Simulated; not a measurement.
# Run report: SnH2Cl2O, molecular dynamics (part 2 of 6)

SnH2Cl2O; RKS B3LYP/def2-SVP. It belongs to a series of runs on one base structure; here: dynamics from the start.

Geometry of the input (Å):
```
Sn 0.0047  0.0047  0.2441
H  0.3050  0.2315  1.9050
Cl 1.9955  -0.1231  -1.0122
Cl -1.2644  1.7632  -0.6809
O  -0.9954  -1.6859  0.0345
H  -1.2090  -1.8883  -0.8886
```

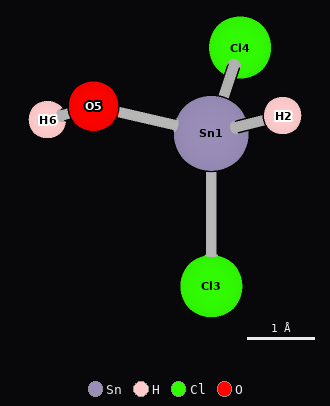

Figure 1. The geometry at step 186 of the log (ball-and-stick view, seen at a tilt; atoms are numbered from 1 in the order of the input).

What the program printed, continued
```
md step   121: t =    60.50 fs  T =   200.4 K  F+E_penalty+E_count = -32951.90452524 eV  E_kin = 0.103598 eV  conserved = -32951.80251181 eV  (32 SCF iters)
md step   122: t =    61.00 fs  T =   193.9 K  F+E_penalty+E_count = -32951.90115284 eV  E_kin = 0.100232 eV  conserved = -32951.80253888 eV  (32 SCF iters)
md step   123: t =    61.50 fs  T =   182.2 K  F+E_penalty+E_count = -32951.89502511 eV  E_kin = 0.094193 eV  conserved = -32951.80248357 eV  (29 SCF iters)
md step   124: t =    62.00 fs  T =   166.9 K  F+E_penalty+E_count = -32951.88696323 eV  E_kin = 0.086269 eV  conserved = -32951.80237619 eV  (25 SCF iters)
md step   125: t =    62.50 fs  T =   151.0 K  F+E_penalty+E_count = -32951.87861711 eV  E_kin = 0.078062 eV  conserved = -32951.80226449 eV  (24 SCF iters)
md step   126: t =    63.00 fs  T =   137.8 K  F+E_penalty+E_count = -32951.87172587 eV  E_kin = 0.071270 eV  conserved = -32951.80219153 eV  (24 SCF iters)
md step   127: t =    63.50 fs  T =   129.6 K  F+E_penalty+E_count = -32951.86743381 eV  E_kin = 0.067011 eV  conserved = -32951.80218254 eV  (24 SCF iters)
md step   128: t =    64.00 fs  T =   126.5 K  F+E_penalty+E_count = -32951.86588258 eV  E_kin = 0.065425 eV  conserved = -32951.80223981 eV  (24 SCF iters)
md step   129: t =    64.50 fs  T =   126.9 K  F+E_penalty+E_count = -32951.86617376 eV  E_kin = 0.065637 eV  conserved = -32951.80234225 eV  (24 SCF iters)
md step   130: t =    65.00 fs  T =   127.8 K  F+E_penalty+E_count = -32951.86670991 eV  E_kin = 0.066090 eV  conserved = -32951.80244939 eV  (24 SCF iters)
md step   131: t =    65.50 fs  T =   126.1 K  F+E_penalty+E_count = -32951.86584010 eV  E_kin = 0.065181 eV  conserved = -32951.80251270 eV  (32 SCF iters)
md step   132: t =    66.00 fs  T =   119.9 K  F+E_penalty+E_count = -32951.86261603 eV  E_kin = 0.061996 eV  conserved = -32951.80249651 eV  (32 SCF iters)
md step   133: t =    66.50 fs  T =   109.9 K  F+E_penalty+E_count = -32951.85732691 eV  E_kin = 0.056823 eV  conserved = -32951.80240222 eV  (32 SCF iters)
md step   134: t =    67.00 fs  T =    98.8 K  F+E_penalty+E_count = -32951.85144903 eV  E_kin = 0.051088 eV  conserved = -32951.80227883 eV  (24 SCF iters)
md step   135: t =    67.50 fs  T =    90.2 K  F+E_penalty+E_count = -32951.84687996 eV  E_kin = 0.046616 eV  conserved = -32951.80220049 eV  (24 SCF iters)
md step   136: t =    68.00 fs  T =    86.2 K  F+E_penalty+E_count = -32951.84481465 eV  E_kin = 0.044551 eV  conserved = -32951.80221735 eV  (24 SCF iters)
md step   137: t =    68.50 fs  T =    86.4 K  F+E_penalty+E_count = -32951.84499504 eV  E_kin = 0.044648 eV  conserved = -32951.80231764 eV  (24 SCF iters)
md step   138: t =    69.00 fs  T =    87.9 K  F+E_penalty+E_count = -32951.84588532 eV  E_kin = 0.045437 eV  conserved = -32951.80243652 eV  (24 SCF iters)
md step   139: t =    69.50 fs  T =    87.3 K  F+E_penalty+E_count = -32951.84564558 eV  E_kin = 0.045149 eV  conserved = -32951.80250315 eV  (32 SCF iters)
md step   140: t =    70.00 fs  T =    82.7 K  F+E_penalty+E_count = -32951.84321422 eV  E_kin = 0.042753 eV  conserved = -32951.80248431 eV  (32 SCF iters)
md step   141: t =    70.50 fs  T =    74.4 K  F+E_penalty+E_count = -32951.83884278 eV  E_kin = 0.038489 eV  conserved = -32951.80239378 eV  (24 SCF iters)
md step   142: t =    71.00 fs  T =    65.1 K  F+E_penalty+E_count = -32951.83390446 eV  E_kin = 0.033683 eV  conserved = -32951.80227607 eV  (24 SCF iters)
md step   143: t =    71.50 fs  T =    58.2 K  F+E_penalty+E_count = -32951.83021897 eV  E_kin = 0.030106 eV  conserved = -32951.80218040 eV  (24 SCF iters)
md step   144: t =    72.00 fs  T =    56.5 K  F+E_penalty+E_count = -32951.82928032 eV  E_kin = 0.029217 eV  conserved = -32951.80214249 eV  (24 SCF iters)
md step   145: t =    72.50 fs  T =    61.1 K  F+E_penalty+E_count = -32951.83168371 eV  E_kin = 0.031600 eV  conserved = -32951.80217590 eV  (24 SCF iters)
md step   146: t =    73.00 fs  T =    71.1 K  F+E_penalty+E_count = -32951.83690611 eV  E_kin = 0.036744 eV  conserved = -32951.80226930 eV  (28 SCF iters)
md step   147: t =    73.50 fs  T =    83.6 K  F+E_penalty+E_count = -32951.84348796 eV  E_kin = 0.043223 eV  conserved = -32951.80238869 eV  (24 SCF iters)
md step   148: t =    74.00 fs  T =    95.2 K  F+E_penalty+E_count = -32951.84957906 eV  E_kin = 0.049238 eV  conserved = -32951.80248523 eV  (24 SCF iters)
md step   149: t =    74.50 fs  T =   103.2 K  F+E_penalty+E_count = -32951.85370735 eV  E_kin = 0.053361 eV  conserved = -32951.80251265 eV  (32 SCF iters)
md step   150: t =    75.00 fs  T =   106.8 K  F+E_penalty+E_count = -32951.85548627 eV  E_kin = 0.055223 eV  conserved = -32951.80245279 eV  (32 SCF iters)
md step   151: t =    75.50 fs  T =   107.8 K  F+E_penalty+E_count = -32951.85587192 eV  E_kin = 0.055752 eV  conserved = -32951.80233425 eV  (32 SCF iters)
md step   152: t =    76.00 fs  T =   109.7 K  F+E_penalty+E_count = -32951.85669419 eV  E_kin = 0.056706 eV  conserved = -32951.80222730 eV  (24 SCF iters)
md step   153: t =    76.50 fs  T =   115.4 K  F+E_penalty+E_count = -32951.85958689 eV  E_kin = 0.059652 eV  conserved = -32951.80220069 eV  (24 SCF iters)
md step   154: t =    77.00 fs  T =   125.7 K  F+E_penalty+E_count = -32951.86495306 eV  E_kin = 0.064974 eV  conserved = -32951.80227275 eV  (24 SCF iters)
md step   155: t =    77.50 fs  T =   138.5 K  F+E_penalty+E_count = -32951.87169081 eV  E_kin = 0.071619 eV  conserved = -32951.80239733 eV  (32 SCF iters)
md step   156: t =    78.00 fs  T =   150.4 K  F+E_penalty+E_count = -32951.87788311 eV  E_kin = 0.077744 eV  conserved = -32951.80249896 eV  (32 SCF iters)
md step   157: t =    78.50 fs  T =   158.2 K  F+E_penalty+E_count = -32951.88193956 eV  E_kin = 0.081812 eV  conserved = -32951.80252398 eV  (32 SCF iters)
md step   158: t =    79.00 fs  T =   161.3 K  F+E_penalty+E_count = -32951.88343196 eV  E_kin = 0.083400 eV  conserved = -32951.80246665 eV  (32 SCF iters)
md step   159: t =    79.50 fs  T =   161.2 K  F+E_penalty+E_count = -32951.88321117 eV  E_kin = 0.083324 eV  conserved = -32951.80236109 eV  (31 SCF iters)
md step   160: t =    80.00 fs  T =   160.8 K  F+E_penalty+E_count = -32951.88289989 eV  E_kin = 0.083157 eV  conserved = -32951.80225658 eV  (24 SCF iters)
md step   161: t =    80.50 fs  T =   163.4 K  F+E_penalty+E_count = -32951.88412621 eV  E_kin = 0.084484 eV  conserved = -32951.80219562 eV  (23 SCF iters)
md step   162: t =    81.00 fs  T =   170.7 K  F+E_penalty+E_count = -32951.88784661 eV  E_kin = 0.088240 eV  conserved = -32951.80220143 eV  (24 SCF iters)
md step   163: t =    81.50 fs  T =   182.5 K  F+E_penalty+E_count = -32951.89397086 eV  E_kin = 0.094336 eV  conserved = -32951.80227318 eV  (24 SCF iters)
md step   164: t =    82.00 fs  T =   196.6 K  F+E_penalty+E_count = -32951.90137480 eV  E_kin = 0.101674 eV  conserved = -32951.80238609 eV  (24 SCF iters)
md step   165: t =    82.50 fs  T =   209.9 K  F+E_penalty+E_count = -32951.90830023 eV  E_kin = 0.108540 eV  conserved = -32951.80249617 eV  (32 SCF iters)
md step   166: t =    83.00 fs  T =   219.1 K  F+E_penalty+E_count = -32951.91305316 eV  E_kin = 0.113289 eV  conserved = -32951.80255391 eV  (32 SCF iters)
md step   167: t =    83.50 fs  T =   222.6 K  F+E_penalty+E_count = -32951.91477667 eV  E_kin = 0.115097 eV  conserved = -32951.80252589 eV  (28 SCF iters)
md step   168: t =    84.00 fs  T =   221.3 K  F+E_penalty+E_count = -32951.91394135 eV  E_kin = 0.114423 eV  conserved = -32951.80242086 eV  (32 SCF iters)
md step   169: t =    84.50 fs  T =   218.3 K  F+E_penalty+E_count = -32951.91218356 eV  E_kin = 0.112845 eV  conserved = -32951.80229590 eV  (32 SCF iters)
md step   170: t =    85.00 fs  T =   217.0 K  F+E_penalty+E_count = -32951.91141979 eV  E_kin = 0.112205 eV  conserved = -32951.80222785 eV  (24 SCF iters)
md step   171: t =    85.50 fs  T =   219.5 K  F+E_penalty+E_count = -32951.91268616 eV  E_kin = 0.113495 eV  conserved = -32951.80226046 eV  (24 SCF iters)
md step   172: t =    86.00 fs  T =   224.8 K  F+E_penalty+E_count = -32951.91548295 eV  E_kin = 0.116238 eV  conserved = -32951.80237125 eV  (31 SCF iters)
md step   173: t =    86.50 fs  T =   229.8 K  F+E_penalty+E_count = -32951.91811084 eV  E_kin = 0.118807 eV  conserved = -32951.80248859 eV  (32 SCF iters)
md step   174: t =    87.00 fs  T =   231.0 K  F+E_penalty+E_count = -32951.91874725 eV  E_kin = 0.119448 eV  conserved = -32951.80254357 eV  (31 SCF iters)
md step   175: t =    87.50 fs  T =   226.9 K  F+E_penalty+E_count = -32951.91650319 eV  E_kin = 0.117296 eV  conserved = -32951.80251049 eV  (32 SCF iters)
md step   176: t =    88.00 fs  T =   218.2 K  F+E_penalty+E_count = -32951.91184416 eV  E_kin = 0.112794 eV  conserved = -32951.80241143 eV  (31 SCF iters)
md step   177: t =    88.50 fs  T =   207.7 K  F+E_penalty+E_count = -32951.90627803 eV  E_kin = 0.107400 eV  conserved = -32951.80229436 eV  (25 SCF iters)
md step   178: t =    89.00 fs  T =   199.0 K  F+E_penalty+E_count = -32951.90161766 eV  E_kin = 0.102879 eV  conserved = -32951.80220817 eV  (24 SCF iters)
md step   179: t =    89.50 fs  T =   194.5 K  F+E_penalty+E_count = -32951.89921117 eV  E_kin = 0.100548 eV  conserved = -32951.80218515 eV  (24 SCF iters)
md step   180: t =    90.00 fs  T =   194.9 K  F+E_penalty+E_count = -32951.89942185 eV  E_kin = 0.100761 eV  conserved = -32951.80223374 eV  (23 SCF iters)
md step   181: t =    90.50 fs  T =   198.8 K  F+E_penalty+E_count = -32951.90149171 eV  E_kin = 0.102780 eV  conserved = -32951.80233671 eV  (24 SCF iters)
md step   182: t =    91.00 fs  T =   203.2 K  F+E_penalty+E_count = -32951.90381901 eV  E_kin = 0.105043 eV  conserved = -32951.80245444 eV  (25 SCF iters)
md step   183: t =    91.50 fs  T =   204.6 K  F+E_penalty+E_count = -32951.90459107 eV  E_kin = 0.105789 eV  conserved = -32951.80253517 eV  (29 SCF iters)
md step   184: t =    92.00 fs  T =   200.8 K  F+E_penalty+E_count = -32951.90259497 eV  E_kin = 0.103847 eV  conserved = -32951.80253535 eV  (29 SCF iters)
md step   185: t =    92.50 fs  T =   192.0 K  F+E_penalty+E_count = -32951.89787660 eV  E_kin = 0.099271 eV  conserved = -32951.80244644 eV  (28 SCF iters)
md step   186: t =    93.00 fs  T =   180.7 K  F+E_penalty+E_count = -32951.89184315 eV  E_kin = 0.093423 eV  conserved = -32951.80231116 eV  (29 SCF iters)
md step   187: t =    93.50 fs  T =   170.8 K  F+E_penalty+E_count = -32951.88658784 eV  E_kin = 0.088319 eV  conserved = -32951.80220739 eV  (22 SCF iters)
md step   188: t =    94.00 fs  T =   165.3 K  F+E_penalty+E_count = -32951.88370517 eV  E_kin = 0.085491 eV  conserved = -32951.80219864 eV  (25 SCF iters)
md step   189: t =    94.50 fs  T =   164.6 K  F+E_penalty+E_count = -32951.88333896 eV  E_kin = 0.085082 eV  conserved = -32951.80228694 eV  (22 SCF iters)
md step   190: t =    95.00 fs  T =   166.0 K  F+E_penalty+E_count = -32951.88414939 eV  E_kin = 0.085813 eV  conserved = -32951.80241195 eV  (23 SCF iters)
md step   191: t =    95.50 fs  T =   166.0 K  F+E_penalty+E_count = -32951.88421576 eV  E_kin = 0.085841 eV  conserved = -32951.80249652 eV  (28 SCF iters)
md step   192: t =    96.00 fs  T =   162.2 K  F+E_penalty+E_count = -32951.88220927 eV  E_kin = 0.083880 eV  conserved = -32951.80249673 eV  (29 SCF iters)
md step   193: t =    96.50 fs  T =   154.5 K  F+E_penalty+E_count = -32951.87808567 eV  E_kin = 0.079878 eV  conserved = -32951.80241948 eV  (29 SCF iters)
md step   194: t =    97.00 fs  T =   145.0 K  F+E_penalty+E_count = -32951.87300905 eV  E_kin = 0.074956 eV  conserved = -32951.80230688 eV  (24 SCF iters)
md step   195: t =    97.50 fs  T =   136.9 K  F+E_penalty+E_count = -32951.86871476 eV  E_kin = 0.070799 eV  conserved = -32951.80221003 eV  (24 SCF iters)
md step   196: t =    98.00 fs  T =   133.2 K  F+E_penalty+E_count = -32951.86671236 eV  E_kin = 0.068877 eV  conserved = -32951.80216792 eV  (25 SCF iters)
md step   197: t =    98.50 fs  T =   135.1 K  F+E_penalty+E_count = -32951.86766178 eV  E_kin = 0.069836 eV  conserved = -32951.80219709 eV  (25 SCF iters)
md step   198: t =    99.00 fs  T =   141.6 K  F+E_penalty+E_count = -32951.87110254 eV  E_kin = 0.073224 eV  conserved = -32951.80228885 eV  (24 SCF iters)
md step   199: t =    99.50 fs  T =   150.2 K  F+E_penalty+E_count = -32951.87559468 eV  E_kin = 0.077637 eV  conserved = -32951.80241051 eV  (24 SCF iters)
md step   200: t =   100.00 fs  T =   157.1 K  F+E_penalty+E_count = -32951.87924478 eV  E_kin = 0.081230 eV  conserved = -32951.80251282 eV  (32 SCF iters)
md step   201: t =   100.50 fs  T =   159.5 K  F+E_penalty+E_count = -32951.88048499 eV  E_kin = 0.082483 eV  conserved = -32951.80254664 eV  (32 SCF iters)
md step   202: t =   101.00 fs  T =   156.5 K  F+E_penalty+E_count = -32951.87882705 eV  E_kin = 0.080929 eV  conserved = -32951.80248904 eV  (32 SCF iters)
md step   203: t =   101.50 fs  T =   149.8 K  F+E_penalty+E_count = -32951.87519075 eV  E_kin = 0.077462 eV  conserved = -32951.80236543 eV  (32 SCF iters)
md step   204: t =   102.00 fs  T =   143.0 K  F+E_penalty+E_count = -32951.87148855 eV  E_kin = 0.073923 eV  conserved = -32951.80224578 eV  (32 SCF iters)
md step   205: t =   102.50 fs  T =   139.4 K  F+E_penalty+E_count = -32951.86955140 eV  E_kin = 0.072069 eV  conserved = -32951.80220421 eV  (32 SCF iters)
md step   206: t =   103.00 fs  T =   140.3 K  F+E_penalty+E_count = -32951.87001588 eV  E_kin = 0.072515 eV  conserved = -32951.80226535 eV  (29 SCF iters)
md step   207: t =   103.50 fs  T =   143.9 K  F+E_penalty+E_count = -32951.87195496 eV  E_kin = 0.074377 eV  conserved = -32951.80238562 eV  (32 SCF iters)
md step   208: t =   104.00 fs  T =   146.8 K  F+E_penalty+E_count = -32951.87352487 eV  E_kin = 0.075889 eV  conserved = -32951.80248746 eV  (32 SCF iters)
md step   209: t =   104.50 fs  T =   146.1 K  F+E_penalty+E_count = -32951.87313650 eV  E_kin = 0.075520 eV  conserved = -32951.80251298 eV  (32 SCF iters)
md step   210: t =   105.00 fs  T =   140.9 K  F+E_penalty+E_count = -32951.87035320 eV  E_kin = 0.072840 eV  conserved = -32951.80245393 eV  (32 SCF iters)
md step   211: t =   105.50 fs  T =   132.8 K  F+E_penalty+E_count = -32951.86604812 eV  E_kin = 0.068687 eV  conserved = -32951.80234450 eV  (24 SCF iters)
md step   212: t =   106.00 fs  T =   125.1 K  F+E_penalty+E_count = -32951.86189779 eV  E_kin = 0.064685 eV  conserved = -32951.80223588 eV  (24 SCF iters)
md step   213: t =   106.50 fs  T =   120.8 K  F+E_penalty+E_count = -32951.85958940 eV  E_kin = 0.062479 eV  conserved = -32951.80217240 eV  (24 SCF iters)
md step   214: t =   107.00 fs  T =   121.9 K  F+E_penalty+E_count = -32951.86011576 eV  E_kin = 0.063038 eV  conserved = -32951.80217789 eV  (24 SCF iters)
md step   215: t =   107.50 fs  T =   128.2 K  F+E_penalty+E_count = -32951.86338595 eV  E_kin = 0.066274 eV  conserved = -32951.80225188 eV  (24 SCF iters)
md step   216: t =   108.00 fs  T =   137.4 K  F+E_penalty+E_count = -32951.86823633 eV  E_kin = 0.071050 eV  conserved = -32951.80236867 eV  (24 SCF iters)
md step   217: t =   108.50 fs  T =   146.2 K  F+E_penalty+E_count = -32951.87284101 eV  E_kin = 0.075585 eV  conserved = -32951.80248348 eV  (31 SCF iters)
md step   218: t =   109.00 fs  T =   151.2 K  F+E_penalty+E_count = -32951.87542344 eV  E_kin = 0.078154 eV  conserved = -32951.80254533 eV  (32 SCF iters)
md step   219: t =   109.50 fs  T =   150.6 K  F+E_penalty+E_count = -32951.87504969 eV  E_kin = 0.077854 eV  conserved = -32951.80251955 eV  (32 SCF iters)
md step   220: t =   110.00 fs  T =   145.3 K  F+E_penalty+E_count = -32951.87214600 eV  E_kin = 0.075106 eV  conserved = -32951.80241260 eV  (32 SCF iters)
md step   221: t =   110.50 fs  T =   138.3 K  F+E_penalty+E_count = -32951.86837300 eV  E_kin = 0.071512 eV  conserved = -32951.80227998 eV  (32 SCF iters)
md step   222: t =   111.00 fs  T =   133.5 K  F+E_penalty+E_count = -32951.86576443 eV  E_kin = 0.069029 eV  conserved = -32951.80219935 eV  (24 SCF iters)
md step   223: t =   111.50 fs  T =   133.1 K  F+E_penalty+E_count = -32951.86555201 eV  E_kin = 0.068841 eV  conserved = -32951.80221883 eV  (24 SCF iters)
md step   224: t =   112.00 fs  T =   136.7 K  F+E_penalty+E_count = -32951.86744420 eV  E_kin = 0.070675 eV  conserved = -32951.80232145 eV  (24 SCF iters)
md step   225: t =   112.50 fs  T =   141.3 K  F+E_penalty+E_count = -32951.86987674 eV  E_kin = 0.073036 eV  conserved = -32951.80243908 eV  (32 SCF iters)
md step   226: t =   113.00 fs  T =   143.5 K  F+E_penalty+E_count = -32951.87103395 eV  E_kin = 0.074179 eV  conserved = -32951.80250207 eV  (32 SCF iters)
md step   227: t =   113.50 fs  T =   141.4 K  F+E_penalty+E_count = -32951.86991291 eV  E_kin = 0.073127 eV  conserved = -32951.80248107 eV  (28 SCF iters)
md step   228: t =   114.00 fs  T =   135.7 K  F+E_penalty+E_count = -32951.86680021 eV  E_kin = 0.070149 eV  conserved = -32951.80239322 eV  (25 SCF iters)
md step   229: t =   114.50 fs  T =   128.7 K  F+E_penalty+E_count = -32951.86303250 eV  E_kin = 0.066536 eV  conserved = -32951.80228316 eV  (25 SCF iters)
md step   230: t =   115.00 fs  T =   123.7 K  F+E_penalty+E_count = -32951.86031516 eV  E_kin = 0.063947 eV  conserved = -32951.80219796 eV  (24 SCF iters)
md step   231: t =   115.50 fs  T =   123.2 K  F+E_penalty+E_count = -32951.85998022 eV  E_kin = 0.063682 eV  conserved = -32951.80217031 eV  (24 SCF iters)
md step   232: t =   116.00 fs  T =   128.0 K  F+E_penalty+E_count = -32951.86245967 eV  E_kin = 0.066165 eV  conserved = -32951.80221114 eV  (24 SCF iters)
md step   233: t =   116.50 fs  T =   136.9 K  F+E_penalty+E_count = -32951.86710810 eV  E_kin = 0.070763 eV  conserved = -32951.80230758 eV  (24 SCF iters)
md step   234: t =   117.00 fs  T =   147.0 K  F+E_penalty+E_count = -32951.87241028 eV  E_kin = 0.075997 eV  conserved = -32951.80242532 eV  (24 SCF iters)
md step   235: t =   117.50 fs  T =   154.9 K  F+E_penalty+E_count = -32951.87653204 eV  E_kin = 0.080080 eV  conserved = -32951.80251660 eV  (32 SCF iters)
md step   236: t =   118.00 fs  T =   157.9 K  F+E_penalty+E_count = -32951.87807442 eV  E_kin = 0.081658 eV  conserved = -32951.80253682 eV  (32 SCF iters)
md step   237: t =   118.50 fs  T =   155.6 K  F+E_penalty+E_count = -32951.87675455 eV  E_kin = 0.080461 eV  conserved = -32951.80246939 eV  (32 SCF iters)
md step   238: t =   119.00 fs  T =   149.9 K  F+E_penalty+E_count = -32951.87363717 eV  E_kin = 0.077523 eV  conserved = -32951.80234436 eV  (32 SCF iters)
md step   239: t =   119.50 fs  T =   144.5 K  F+E_penalty+E_count = -32951.87065092 eV  E_kin = 0.074703 eV  conserved = -32951.80223115 eV  (24 SCF iters)
md step   240: t =   120.00 fs  T =   142.5 K  F+E_penalty+E_count = -32951.86952501 eV  E_kin = 0.073662 eV  conserved = -32951.80219773 eV  (24 SCF iters)
md step   241: t =   120.50 fs  T =   144.8 K  F+E_penalty+E_count = -32951.87076574 eV  E_kin = 0.074890 eV  conserved = -32951.80226231 eV  (24 SCF iters)
md step   242: t =   121.00 fs  T =   149.8 K  F+E_penalty+E_count = -32951.87338274 eV  E_kin = 0.077443 eV  conserved = -32951.80237983 eV  (25 SCF iters)
md step   243: t =   121.50 fs  T =   153.9 K  F+E_penalty+E_count = -32951.87556079 eV  E_kin = 0.079580 eV  conserved = -32951.80247638 eV  (25 SCF iters)
md step   244: t =   122.00 fs  T =   154.4 K  F+E_penalty+E_count = -32951.87577721 eV  E_kin = 0.079830 eV  conserved = -32951.80249938 eV  (32 SCF iters)
md step   245: t =   122.50 fs  T =   150.5 K  F+E_penalty+E_count = -32951.87362377 eV  E_kin = 0.077789 eV  conserved = -32951.80244270 eV  (25 SCF iters)
md step   246: t =   123.00 fs  T =   143.6 K  F+E_penalty+E_count = -32951.86992966 eV  E_kin = 0.074253 eV  conserved = -32951.80233932 eV  (24 SCF iters)
md step   247: t =   123.50 fs  T =   136.8 K  F+E_penalty+E_count = -32951.86627366 eV  E_kin = 0.070751 eV  conserved = -32951.80223720 eV  (24 SCF iters)
md step   248: t =   124.00 fs  T =   133.1 K  F+E_penalty+E_count = -32951.86424039 eV  E_kin = 0.068828 eV  conserved = -32951.80217771 eV  (24 SCF iters)
md step   249: t =   124.50 fs  T =   134.2 K  F+E_penalty+E_count = -32951.86476215 eV  E_kin = 0.069394 eV  conserved = -32951.80218341 eV  (28 SCF iters)
these checks for a lower state are left out or cut short: starts, cluster_reference, orbital_swaps, neighbouring_geometries, increment
954 factors; integrals over basis functions are off by at most 3.5e-4 eV
mean field -32951.86775261 eV, -1210.9588043304 hartree, gradient 2.0e-5 eV, S^2 0.000000; 0 other end points of the search recorded, 0 dependent functions left out
the calculation of the forces begins
reference -32951.86799382 eV, -1210.9588131947 hartree; 33, 33 occupied and 53, 53 virtual orbitals, 954 factors
954 factors; integrals over basis functions are off by at most 3.5e-4 eV
mean field -32951.86775261 eV, -1210.9588043304 hartree, gradient 2.0e-5 eV, S^2 0.000000; 1 other end points of the search recorded, 0 dependent functions left out
the calculation of the forces begins
reference -32951.86799382 eV, -1210.9588131947 hartree; 33, 33 occupied and 53, 53 virtual orbitals, 954 factors
md step   250: t =   125.00 fs  T =   140.0 K  F+E_penalty+E_count = -32951.86775261 eV  E_kin = 0.072366 eV  conserved = -32951.80225373 eV  (28 SCF iters)
```

Timing: the B3LYP/def2-SVP dynamics run behind this (6 atoms in its input) took 9.1 min (wall time) on 2 threads of Arm Neoverse V1, with a peak memory of 0.19 GiB. Launch command: `dft run input.yaml --threads 2 --pin off --max-ram 3072MiB --backend cpu --events-out ev --progress --plain --runs-dir out`. The host was shared with other jobs. The program was a development build.
